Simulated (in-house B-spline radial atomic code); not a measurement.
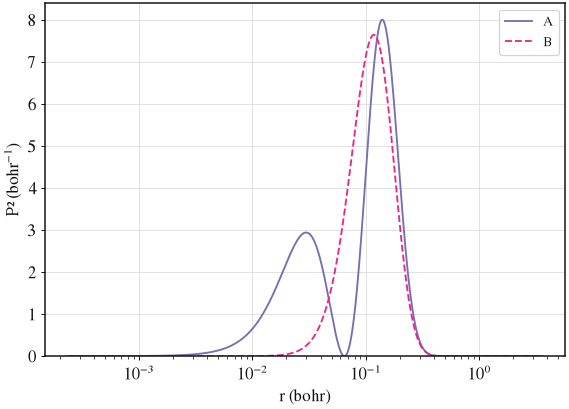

The Po⁶³⁺ ion; electrons: [Ne] 3s2 3p5 3d3 7s1 (open shells shared over both j by 2j + 1). The calculation used an in-house B-spline radial code at this level: Dirac-Hartree-Fock, average of configuration, Fermi nucleus, basis-set limit.

The plot shows the radial probability densities P² (large components) of 3d3/2 and 3p1/2.

Which curve belongs to which orbital?

A is 3p1/2; B is 3d3/2. 3d3/2: outer maximum at 0.118 bohr, ⟨r⟩ = 0.140 bohr, 0 nodes, eigenvalue −7145 eV; 3p1/2: outer maximum at 0.140 bohr, ⟨r⟩ = 0.150 bohr, 1 node, eigenvalue −8120 eV.

The calculation behind this took 0.35 s of wall time on one thread (processor not recorded).
